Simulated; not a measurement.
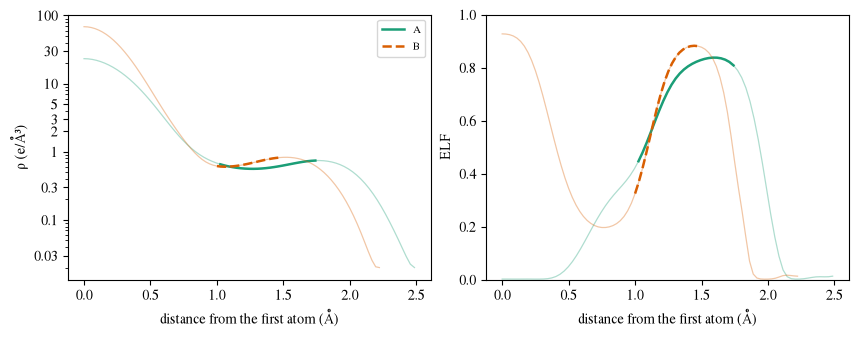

*Cu3SbP4. Valence pseudo-density and ELF along straight lines between neighbouring atoms. Thin, pale parts lie inside the atomic spheres.*

Space group P-43m; a cell that goes back to a database of computed crystals (as listed there, or changed since), not necessarily the ambient phase; a generated structure, not necessarily the stable one; changed on purpose from its base cell (volume × 0.94, shape and atoms relaxed); computed pressure about 6 GPa in this cell; computed without spin polarisation.

Computed with DFT PBE, scalar-relativistic, plane waves, PAW.

Core electrons are frozen (PAW), and the valence fields are smoothed inside the atomic spheres.

**Which curve belongs to which contact (Cu–P and Sb–P)? The first atom named is at distance zero.**

Curve A: Sb–P (2.49 Å): ρ is about 0.56 e/Å³ halfway; the ELF peaks at about 0.85 in the valence shell of P, 0.9 Å from its nucleus, and is about 0.70 at the midpoint. Curve B: Cu–P (2.22 Å): ρ at the midpoint is about 0.61 e/Å³; the ELF peaks at about 0.90 in the valence shell of P, 0.8 Å from its nucleus, and is about 0.55 at the midpoint.

The PBE relaxation behind this (8 atoms in its input) took 43 s (wall time) on one thread of Arm Neoverse V1, with a peak memory of 0.44 GiB. Command: `dft run input.yaml --threads 1 --pin off --max-ram 2560MiB --backend cpu --events-out ev --progress --plain --runs-dir out`. The host was shared, so the time is rough. The program was a development build.
